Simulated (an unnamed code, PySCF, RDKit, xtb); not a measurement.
**CH10BNOSi2: ranking a sample of isomers**

Which of a sample of isomers of CH10BNOSi2 is the most stable in the gas at 298.15 K, and what are its properties? The sample is small against all isomers, and the most stable one of this formula need not be in it.

The funnel: GFN2-xTB relaxations, single points with a density functional, relaxations at r2SCAN-D4/def2-SVP, harmonic vibrations (at GFN2-xTB), and a last energy at a higher level. All values are calculated.

### Step 1. Drawing up candidates

Isomers were taken from a list of plausible structures; this is a sample, not all of them. That gives 4 candidates.

```
label               SMILES     spin
 c068     B[SiH2]N[SiH2]OC  singlet
 c129  B[Si@@H](N[SiH3])OC  singlet
 c191   BN([SiH3])[SiH2]OC  singlet
 c843   B[SiH2]N([SiH3])OC  singlet
```

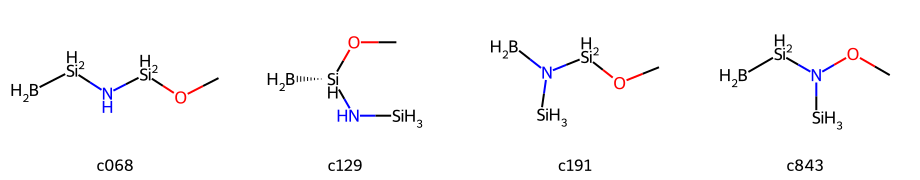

Structural formulas of the candidates.

Candidates are built by distance geometry, with a force field where one applies, in up to four conformers (letters a to d).

### Step 2. First filter: tight binding

All 16 starts are relaxed the same way. One of them, c129a (taken from a list of positional isomers, embedded by distance geometry and UFF), in full:

Input file start.xyz:

```xyz
16
c129a
C      0.036631     2.145263     0.030967
B     -2.245997    -0.770497     2.027002
N      0.224470    -1.258024     0.246645
O     -1.096932     1.331296     0.210909
Si    -0.666264    -0.013762     1.197381
Si    -0.727770    -1.614342    -1.271174
H     -2.334275    -0.830470     3.237022
H     -3.084939    -1.240388     1.309914
H      0.227338     0.395474     2.313268
H      1.160569    -0.864004    -0.046975
H     -2.042617    -2.104169    -0.959771
H     -0.764748    -0.343512    -2.085779
H      0.026437    -2.595911    -2.059084
H      0.379358     2.533212     0.953455
H     -0.293490     2.975180    -0.607061
H      0.841790     1.597999    -0.530771
```

On the command line:

```console
$ xtb start.xyz --gfn 2 --opt
```

The program printed, shortened:

```text
* xtb version 6.7.1
[...]
          :  # basis functions                  46          :
[...]
          :  # electrons                        36          :
[...]
          :  Hamiltonian                  GFN2-xTB          :
[...]
          :  net charge                          0          :
          :  unpaired electrons                  0          :
[...]
   *** convergence criteria satisfied after 14 iterations ***
[...]
   *** GEOMETRY OPTIMIZATION CONVERGED AFTER 41 ITERATIONS ***
[...]
   *** convergence criteria satisfied after 3 iterations ***
[...]
         ::                     SUMMARY                     ::
         :::::::::::::::::::::::::::::::::::::::::::::::::::::
         :: total energy             -18.983025872631 Eh    ::
         :: gradient norm              0.000820958983 Eh/a0 ::
         :: HOMO-LUMO gap              2.169122892775 eV    ::
         ::.................................................::
         :: SCC energy               -19.168803223114 Eh    ::
         :: -> isotropic ES            0.069345446585 Eh    ::
         :: -> anisotropic ES          0.006744441752 Eh    ::
         :: -> anisotropic XC          0.000196742959 Eh    ::
         :: -> dispersion             -0.011575578174 Eh    ::
         :: repulsion energy           0.185777350483 Eh    ::
         :: add. restraining           0.000000000000 Eh    ::
         :: total charge              -0.000000000000 e     ::
         :::::::::::::::::::::::::::::::::::::::::::::::::::::
[...]
        18        2.0000           -0.3626394              -9.8679 (HOMO)
        19                         -0.2829256              -7.6988 (LUMO)
[...]
          | TOTAL ENERGY              -18.983025872631 Eh   |
          | GRADIENT NORM               0.000820958983 Eh/α |
          | HOMO-LUMO GAP               2.169122892775 eV   |
           -------------------------------------------------
[...]
```

### Step 3. What the search left

16 of the 16 relaxations converged; 3 ended on a minimum already found. 13 distinct structures remain:

```csv
label,start,SMILES after,spin,energy (kcal/mol),note
c191c,drawn,BN([SiH3])[SiH2]OC,singlet,0.0,
c191a,drawn,BN([SiH3])[SiH2]OC,singlet,1.7,
c191b,drawn,BN([SiH3])[SiH2]OC,singlet,2.3,
c191d,drawn,BN([SiH3])[SiH2]OC,singlet,2.5,
c068a,drawn,C[O+]1[BH2-][SiH2]N[SiH2]1,singlet,22.8,bonds changed
c068b,drawn,B[SiH2]N[SiH2]OC,singlet,41.3,
c129a,drawn,B[Si@@H](N[SiH3])OC,singlet,41.4,
c129d,drawn,[BH2][SiH]([NH][SiH3])[O][CH3] ‡,singlet,41.7,H-bridged
c129c,drawn,B[Si@@H](N[SiH3])OC,singlet,41.8,
c843a,drawn,B[SiH2]N([SiH3])OC,singlet,99.4,
c843c,drawn,B[SiH2]N([SiH3])OC,singlet,100.1,
c843d,drawn,B[SiH2]N([SiH3])OC,singlet,100.7,
c843b,drawn,B[SiH2]N([SiH3])OC,singlet,101.7,
```

‡ marks the bonded skeleton alone, with all bonds drawn single: no Lewis structure was assigned that passes a check against the bond lengths.

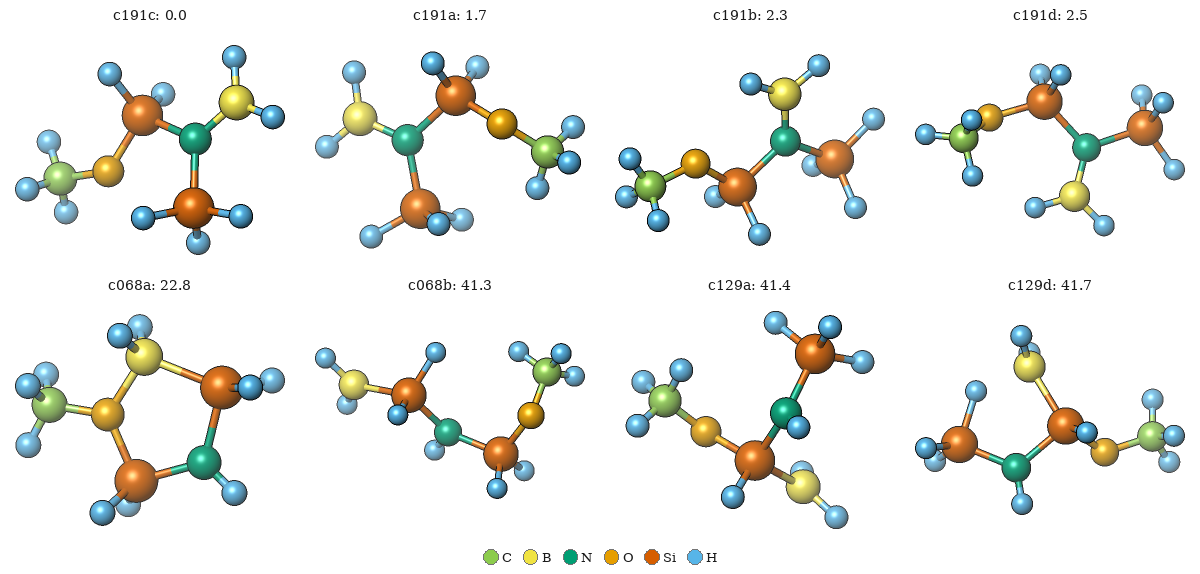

The 8 lowest minima that did not fall apart, with their GFN2-xTB energies in kcal/mol.

### Step 4. Screening with a density functional

A choice of the minima (the low ones first, few conformers of a pattern, up to a cap) and the lowest that fell apart get a single point at r2SCAN-D4/def2-SVP on the tight-binding geometry, and one at HF/STO-3G for comparison. The lowest singlets are also tried as triplets at the same geometry (label ending in t). Within 40 kcal/mol but not screened, among others: c191b, c191d. The first, c191c:

Input file input.yaml:

```yaml
crystal:
  periodic: [false, false, false]
  atoms:
    - {symbol: C, position_ang: [1.020343, -0.413754, -1.319522]}
    - {symbol: B, position_ang: [-1.748501, 0.763808, 2.980050]}
    - {symbol: "N", position_ang: [-1.331368, 0.770332, 1.642828]}
    - {symbol: O, position_ang: [0.101378, 0.076053, -0.393764]}
    - {symbol: Si, position_ang: [-2.143305, 1.674431, 0.367412]}
    - {symbol: Si, position_ang: [0.069469, -0.168238, 1.206277]}
    - {symbol: H, position_ang: [-2.687745, 1.381858, 3.308190]}
    - {symbol: H, position_ang: [-1.143130, 0.131403, 3.760463]}
    - {symbol: H, position_ang: [-2.677885, 0.732540, -0.618885]}
    - {symbol: H, position_ang: [-3.235503, 2.405135, 1.009268]}
    - {symbol: H, position_ang: [-1.190658, 2.616144, -0.224741]}
    - {symbol: H, position_ang: [-0.115771, -1.589295, 1.517462]}
    - {symbol: H, position_ang: [1.279436, 0.352909, 1.852118]}
    - {symbol: H, position_ang: [1.595266, 0.418433, -1.732030]}
    - {symbol: H, position_ang: [1.709200, -1.127436, -0.865526]}
    - {symbol: H, position_ang: [0.478900, -0.906637, -2.129485]}
basis:
  gaussian: {orbitals: def2-SVP}
hamiltonian: {xc: r2scan, dispersion: d4}
output: {orbitals: {seedname: orbitals}}
scf: {lower_state_search: off}
```

On the command line:

```console
$ dft run input.yaml --threads 2 --pin off --max-ram 5220MiB --events-out events.jsonl --progress --plain --runs-dir runs
```

The program printed, shortened:

```text
Warning: RAYON_NUM_THREADS=2 ignored (pool sized by the plan → 2); use --threads N
Functional definition: r2SCAN
  name "r2SCAN"
[...]
1599 factors; their error is unknown
[...]
mean field -21157.15208673 eV, -777.5109983547 hartree, gradient 9.2e-6 eV, S^2 0.000000; 0 other end points of the search recorded, 0 dependent functions left out
reference -21157.15210004 eV, -777.5109988437 hartree; 32, 32 occupied and 110, 110 virtual orbitals, 1599 factors
Total energy: -21157.25606540 eV, -777.5148195004 hartree
Checks for a lower state left out: stability, starts, cluster_reference, orbital_swaps, neighbouring_geometries, increment
```

Wall time 1.6 s (2 threads of Intel Xeon 6975P-C (Granite Rapids), shared host).

Relative energies in kcal/mol, each column from its lowest structure that stays in one piece:

| label | SMILES | spin | GFN2-xTB | HF/STO-3G | r2SCAN-D4/def2-SVP |
| --- | --- | --- | --- | --- | --- |
| c191c | BN([SiH3])[SiH2]OC | singlet | 0.0 | 0.0 | 0.0 |
| c191a | BN([SiH3])[SiH2]OC | singlet | 1.7 | 3.9 | 1.9 |
| c068a | C[O+]1[BH2-][SiH2]N[SiH2]1 | singlet | 22.8 | 5.8 | 19.7 |
| c068b | B[SiH2]N[SiH2]OC | singlet | 41.3 | 51.7 | 39.9 |
| c191ct | BN([SiH3])[SiH2]OC | triplet | – | – | 128.6 |
| c068at | C[O+]1[BH2-][SiH2]N[SiH2]1 | triplet | – | – | 141.9 |

(Continued in part 2 of 3.)
